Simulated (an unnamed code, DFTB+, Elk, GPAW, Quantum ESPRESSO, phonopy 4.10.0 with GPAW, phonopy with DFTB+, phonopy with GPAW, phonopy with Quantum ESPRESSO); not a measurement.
# CaBe3 (Fm-3m): zone-centre modes from displaced atoms, part 2 of 2

Is this structure of CaBe3 (Fm-3m) stable at the zone centre, and do the programs agree?

Quantum ESPRESSO 7.5; DFT PBE, plane waves, GBRV ultrasoft pseudopotentials (first level; the others are named where they enter).

So far. Step 5 (From forces to phonons, Quantum ESPRESSO PBE (own cell)): The lowest optical mode at Γ lies at 247 cm⁻¹. Step 6 (Forces on displaced atoms, GPAW PBE): The largest force components lie between 0.028 and 0.16 eV/Å.

The structure was built from a prototype and need not be the compound's stable phase.

**7. Force constants by phonopy, GPAW PBE**

Level of this step: DFT PBE, scalar-relativistic, plane waves, GPAW PAW setups (phonopy 4.10.0 with GPAW).

phonons.py reads:

```python
import numpy as np
import phonopy

ph = phonopy.load('phonopy_disp.yaml', produce_fc=False, is_nac=False)
f = np.load('forces.npy')
ph.forces = f - f.mean(axis=1, keepdims=True)
ph.produce_force_constants()
ph.symmetrize_force_constants()
ph.run_qpoints([[0, 0, 0]])
print('THz', np.round(ph.qpoints.frequencies[0], 3))
ph.set_irreps([0, 0, 0], degeneracy_tolerance=0.05)
ph.show_irreps()
```

On the command line:

```sh
$ python phonons.py
```

Output:

```text
THz [-0.     0.     0.     7.474  7.474  7.474  7.754  7.754  7.754 13.517
 13.517 13.517]

-------------------------------
  Irreducible representations
-------------------------------
q-point: [0. 0. 0.]
Point group: m-3m
Point group at q-point: m-3m

Original rotation matrices:

     1         2         3         4         5         6
 --------  --------  --------  --------  --------  --------
  1  0  0  -1  0  0   1  1  1  -1 -1 -1   0  1  0   0 -1  0
  0  1  0   0 -1  0   0  0 -1   0  0  1   1  0  0  -1  0  0
  0  0  1   0  0 -1  -1  0  0   1  0  0  -1 -1 -1   1  1  1

     7         8         9        10        11        12
 --------  --------  --------  --------  --------  --------
  0  0 -1   0  0  1   0  0  1   0  0 -1  -1  0  0   1  0  0
  1  1  1  -1 -1 -1  -1 -1 -1   1  1  1   0 -1  0   0  1  0
  0 -1  0   0  1  0   1  0  0  -1  0  0   1  1  1  -1 -1 -1

    13        14        15        16        17        18
 --------  --------  --------  --------  --------  --------
 -1 -1 -1   1  1  1   0 -1  0   0  1  0   0  0  1   0  0 -1
  0  0  1   0  0 -1  -1  0  0   1  0  0   0  1  0   0 -1  0
  0  1  0   0 -1  0   0  0 -1   0  0  1  -1 -1 -1   1  1  1

    19        20        21        22        23        24
 --------  --------  --------  --------  --------  --------
 -1  0  0   1  0  0  -1 -1 -1   1  1  1   0 -1  0   0  1  0
  0  0 -1   0  0  1   1  0  0  -1  0  0   1  1  1  -1 -1 -1
  0 -1  0   0  1  0   0  0  1   0  0 -1  -1  0  0   1  0  0

    25        26        27        28        29        30
 --------  --------  --------  --------  --------  --------
  1  0  0  -1  0  0   1  1  1  -1 -1 -1   0  1  0   0 -1  0
 -1 -1 -1   1  1  1   0 -1  0   0  1  0   0  0  1   0  0 -1
  0  1  0   0 -1  0   0  0 -1   0  0  1   1  0  0  -1  0  0

    31        32        33        34        35        36
 --------  --------  --------  --------  --------  --------
  0  0 -1   0  0  1  -1 -1 -1   1  1  1   0 -1  0   0  1  0
[...]
37        38        39        40        41        42
 --------  --------  --------  --------  --------  --------
[...]
43        44        45        46        47        48
 --------  --------  --------  --------  --------  --------
[...]
Transformation matrix:

-0.500  0.000 -0.500
 0.000  0.500  0.500
 0.500  0.500  0.000

Rotation matrices after transformation matrix:

     E         i        C4        S4       C4^2       sgh
 --------  --------  --------  --------  --------  --------
[...]
C4        S4       C4^2       sgh       C2        sgd
 --------  --------  --------  --------  --------  --------
[...]
C4^2       sgh       C2        sgd       C3        S6
 --------  --------  --------  --------  --------  --------
[...]
C2        sgd       C3        S6        C4        S4
 --------  --------  --------  --------  --------  --------
[...]
C3        S6        C2        sgd       C3        S6
 --------  --------  --------  --------  --------  --------
[...]
C4        S4        C3        S6        C4        S4
 --------  --------  --------  --------  --------  --------
[...]
0  1  0   0 -1  0   0  0  1   0  0 -1   0  0  1   0  0 -1
  1  0  0  -1  0  0   1  0  0  -1  0  0   0 -1  0   0  1  0

    C3        S6        C2        sgd       C3        S6
 --------  --------  --------  --------  --------  --------
  0 -1  0   0  1  0  -1  0  0   1  0  0   0 -1  0   0  1  0
  0  0  1   0  0 -1   0  0  1   0  0 -1   0  0 -1   0  0  1
 -1  0  0   1  0  0   0  1  0   0 -1  0   1  0  0  -1  0  0

    C2        sgd       C3        S6        C4        S4
 --------  --------  --------  --------  --------  --------
 -1  0  0   1  0  0   0  1  0   0 -1  0   1  0  0  -1  0  0
  0  0 -1   0  0  1   0  0 -1   0  0  1   0  0 -1   0  0  1
  0 -1  0   0  1  0  -1  0  0   1  0  0   0  1  0   0 -1  0

Character table:

  1 (  -0.000): T1u
    ( 3,   0.0) ( 3, 180.0) ( 1,   0.0) ( 1, 180.0) ( 1, 180.0) ( 1,   0.0)
    ( 1,   0.0) ( 1, 180.0) ( 1, 180.0) ( 1,   0.0) ( 1, 180.0) ( 1,   0.0)
    ( 1, 180.0) ( 1,   0.0) ( 1, 180.0) ( 1,   0.0) ( 0,   0.0) ( 0,   0.0)
    ( 1, 180.0) ( 1,   0.0) ( 0,   0.0) ( 0,   0.0) ( 1,   0.0) ( 1, 180.0)
    ( 0,   0.0) ( 0,   0.0) ( 1, 180.0) ( 1,   0.0) ( 0,   0.0) ( 0,   0.0)
    ( 1,   0.0) ( 1, 180.0) ( 0,   0.0) ( 0,   0.0) ( 1,   0.0) ( 1, 180.0)
    ( 0,   0.0) ( 0,   0.0) ( 1, 180.0) ( 1,   0.0) ( 0,   0.0) ( 0,   0.0)
    ( 1, 180.0) ( 1,   0.0) ( 0,   0.0) ( 0,   0.0) ( 1,   0.0) ( 1, 180.0)

  4 (   7.474): T2g
    ( 3,   0.0) ( 3,   0.0) ( 1, 180.0) ( 1, 180.0) ( 1, 180.0) ( 1, 180.0)
    ( 1, 180.0) ( 1, 180.0) ( 1, 180.0) ( 1, 180.0) ( 1,   0.0) ( 1,   0.0)
    ( 1, 180.0) ( 1, 180.0) ( 1,   0.0) ( 1,   0.0) ( 0,   0.0) ( 0,   0.0)
    ( 1,   0.0) ( 1,   0.0) ( 0,   0.0) ( 0,   0.0) ( 1, 180.0) ( 1, 180.0)
    ( 0,   0.0) ( 0,   0.0) ( 1,   0.0) ( 1,   0.0) ( 0,   0.0) ( 0,   0.0)
    ( 1, 180.0) ( 1, 180.0) ( 0,   0.0) ( 0,   0.0) ( 1, 180.0) ( 1, 180.0)
    ( 0,   0.0) ( 0,   0.0) ( 1,   0.0) ( 1,   0.0) ( 0,   0.0) ( 0,   0.0)
    ( 1,   0.0) ( 1,   0.0) ( 0,   0.0) ( 0,   0.0) ( 1, 180.0) ( 1, 180.0)

  7 (   7.754): T1u
[...]
10 (  13.517): T1u
    ( 3,   0.0) ( 3, 180.0) ( 1,   0.0) ( 1, 180.0) ( 1, 180.0) ( 1,   0.0)
    ( 1,   0.0) ( 1, 180.0) ( 1, 180.0) ( 1,   0.0) ( 1, 180.0) ( 1,   0.0)
    ( 1, 180.0) ( 1,   0.0) ( 1, 180.0) ( 1,   0.0) ( 0,   0.0) ( 0,   0.0)
    ( 1, 180.0) ( 1,   0.0) ( 0,   0.0) ( 0,   0.0) ( 1,   0.0) ( 1, 180.0)
    ( 0,   0.0) ( 0,   0.0) ( 1, 180.0) ( 1,   0.0) ( 0,   0.0) ( 0,   0.0)
    ( 1,   0.0) ( 1, 180.0) ( 0,   0.0) ( 0,   0.0) ( 1,   0.0) ( 1, 180.0)
    ( 0,   0.0) ( 0,   0.0) ( 1, 180.0) ( 1,   0.0) ( 0,   0.0) ( 0,   0.0)
    ( 1, 180.0) ( 1,   0.0) ( 0,   0.0) ( 0,   0.0) ( 1,   0.0) ( 1, 180.0)
```

Numbers from this step:

```yaml
highest_optical_zone_centre_mode_no_lo_to_term: 450.9 cm⁻¹
lowest_optical_zone_centre_mode: 249.3 cm⁻¹
```

No LO-TO term; unit eigenvectors of the mass-weighted matrix. The modes at Γ (shares of kinetic energy by element, %):

| mode | frequency (cm⁻¹) | symmetry | Ca % | Be % |
| --- | --- | --- | --- | --- |
| 1 | 0.0 | T1u | 60 | 40 |
| 2 | 0.0 | T1u | 60 | 40 |
| 3 | 0.0 | T1u | 60 | 40 |
| 4 | 249.3 | T2g | 0 | 100 |
| 5 | 249.3 | T2g | 0 | 100 |
| 6 | 249.3 | T2g | 0 | 100 |
| 7 | 258.7 | T1u | 5 | 95 |
| 8 | 258.7 | T1u | 5 | 95 |
| 9 | 258.7 | T1u | 5 | 95 |
| 10 | 450.9 | T1u | 35 | 65 |
| 11 | 450.9 | T1u | 35 | 65 |
| 12 | 450.9 | T1u | 35 | 65 |

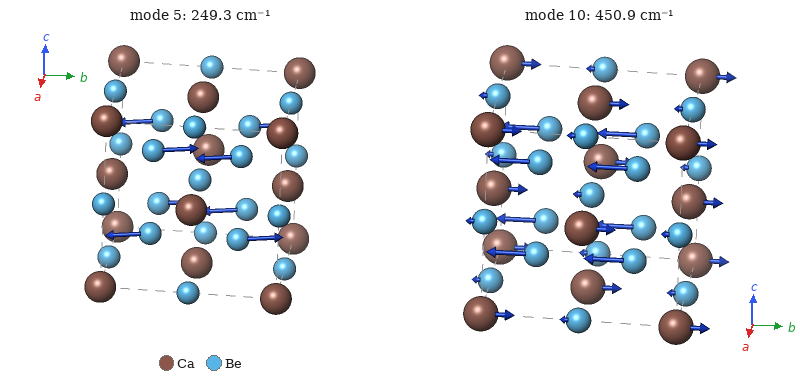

Displacement patterns of modes 5 and 10 at Γ; arrows are exaggerated. Some periodic images of atoms are drawn too.

The highest optical mode goes from 450.0 cm⁻¹ in the first level to 450.9 cm⁻¹ in the same cell.

**8. Side by side: Quantum ESPRESSO PBE GBRV ultrasoft 45 (own cell) and GPAW PBE 650**

Modes are matched by rank at each shared wavevector, so modes of unlike symmetry can be paired where their order differs.

Numbers from this step:

```yaml
root_mean_square_difference: 1.89 cm⁻¹
largest_difference: 2.34 cm⁻¹
```

Mode numbers are those of the first run; the acoustic modes at Γ are left out. Frequencies side by side, by row:

| q (reciprocal lattice) | mode | Quantum ESPRESSO PBE GBRV ultrasoft 45 (own cell) (cm⁻¹) | GPAW PBE 650 (cm⁻¹) |
| --- | --- | --- | --- |
| 0 0 0 | 4 | 247 | 249.3 |
| 0 0 0 | 5 | 247 | 249.3 |
| 0 0 0 | 6 | 247 | 249.3 |
| 0 0 0 | 7 | 256.6 | 258.7 |
| 0 0 0 | 8 | 256.6 | 258.7 |
| 0 0 0 | 9 | 256.6 | 258.7 |
| 0 0 0 | 10 | 450 | 450.9 |
| 0 0 0 | 11 | 450 | 450.9 |
| 0 0 0 | 12 | 450 | 450.9 |

The largest difference on the solved modes is 2.3 cm⁻¹, 0.52 % of the first level's highest frequency.

**9. Forces on displaced atoms, Elk PBE**

An all-electron basis needs no pseudopotential; its forces carry a basis error. Each shift is made both ways, which removes forces left at rest.

This step: DFT PBE, all-electron LAPW, scalar-relativistic valence (Elk 11.2.3 (patched)).

forces.py reads:

```python
import os
import numpy as np
from ase.io import read, write
from ase.calculators.elk import ELK, ElkProfile
from glob import glob

def calculator(label):
    return ELK(profile=ElkProfile(command='elk', sppath=os.path.abspath('species') + '/'), directory=label, tasks=[0], xctype=20, ngridk=np.array((12, 12, 12)),
               rgkmax=7.0, gmaxvr=14.0, lmaxo=8, lmaxapw=10, stype=3, swidth=0.00367, epspot=1e-8, epsengy=1e-6, maxscl=200, mixtype=3, nempty=6)

forces = []
for name in sorted(glob('POSCAR-*')):
    atoms = read(name, format='vasp')
    atoms.calc = calculator(name.replace('POSCAR', 'disp'))
    forces.append(atoms.get_forces())
    print(name, 'energy', round(atoms.get_potential_energy(), 6), 'eV  largest force', round(float(abs(forces[-1]).max()), 5), 'eV/A', flush=True)
np.save('forces.npy', np.array(forces))
```

POSCAR reads:

```
Ca Be
 1.0000000000000000
    -3.0273252000000008    0.0000000000000000    3.0273252000000008
     0.0000000000000000    3.0273252000000013    3.0273252000000008
    -3.0273252000000008    3.0273252000000008    0.0000000000000000
 Ca  Be 
   1   3
Direct
 -0.0000000000000000  0.0000000000000000 -0.0000000000000000
  0.5000000000000000  0.4999999999999999  0.5000000000000000
  0.7500000000000001  0.7500000000000000  0.7500000000000001
  0.2500000000000000  0.2500000000000000  0.2500000000000000
```

displace.py reads:

```python
import phonopy
from phonopy.interface.calculator import read_crystal_structure, write_supercells_with_displacements

cell, info = read_crystal_structure('POSCAR', interface_mode='vasp')
ph = phonopy.Phonopy(cell, supercell_matrix=[1, 1, 1], primitive_matrix='P')
ph.generate_displacements(distance=0.03, is_plusminus=True)
write_supercells_with_displacements('vasp', ph.supercell, ph.supercells_with_displacements)
ph.save('phonopy_disp.yaml')
print(len(ph.supercells_with_displacements), 'displaced supercells of', len(ph.supercell), 'atoms')
```

On the command line:

```sh
$ python displace.py
$ OMP_NUM_THREADS=2 python forces.py
```

Output:

```text
POSCAR-001 energy -19718.178394 eV  largest force 0.23684 eV/A
POSCAR-002 energy -19718.178392 eV  largest force 0.23718 eV/A
POSCAR-003 energy -19718.182479 eV  largest force 0.04393 eV/A
```

The run was cut off at its time limit.

The time allotted to this level ran out, so this level gives no phonons.

**10. All levels side by side**

Results are set side by side.

Optical modes at the zone centre, no LO-TO term. Levels:

| level | volume (Å³/atom) | highest (cm⁻¹) | median (cm⁻¹) | lowest optical (cm⁻¹) | imaginary modes |
| --- | --- | --- | --- | --- | --- |
| Quantum ESPRESSO PBE GBRV ultrasoft 45 (own cell) | 13.87 | 450 | 256.6 | 247 | 0 |
| GPAW PBE 650 | 13.87 | 450.9 | 258.7 | 249.3 | 0 |

The highest mode spans 450.0 to 450.9 cm⁻¹ over the rows.

**11. Results**

| Quantity | Value |
| --- | --- |
| space group after relaxation | Fm-3m |
| highest and lowest optical mode, Quantum ESPRESSO PBE GBRV ultrasoft 45 (own cell) | 450 and 247 cm⁻¹ |
| highest and lowest optical mode, GPAW PBE 650 | 451 and 249 cm⁻¹ |
| highest optical zone-centre mode (no LO-TO term) (first level) | 450.0 cm⁻¹ |

With Quantum ESPRESSO PBE the optical modes of CaBe3 at the zone centre run from 247 to 450 cm⁻¹, so it is stable at Γ. In the first level's cell, GPAW PBE 650 misses Quantum ESPRESSO PBE GBRV ultrasoft 45 by 0.42 % of its highest frequency (root mean square). Where modes are paired by rank, a crossing of modes can hide larger changes than these shares show. Run on this crystal but set aside and not shown: DFTB+ GFN1-xTB (far from the first level; it missed the first level by 669 % in the root mean square). No phonons were obtained from Elk PBE. No row of the table has an imaginary mode at the zone centre; other wavevectors were not solved. These are harmonic frequencies at zero temperature: anharmonic shifts and linewidths and thermal expansion are left out. In a metal the frequencies hang on the k mesh and the smearing, most of all near Kohn anomalies. The structure is a hypothetical one, built on a prototype. The electrons are smeared by 0.1 eV in the forces, which acts like an electron temperature; in a metal or semimetal, modes can move by several per cent with it and with the k mesh.

[Host names and launcher messages were left out of these logs when they were recorded.]

[Logs are printed without paths, hosts, clocks, repeated set-up lines and the standing remarks that a program may print on its own settings, such as how far it seeks lower states.]

[Hosts, paths, dates, database ids (printed as entryN), source tags and the programs' standing remarks are cut or masked in the printed files.]
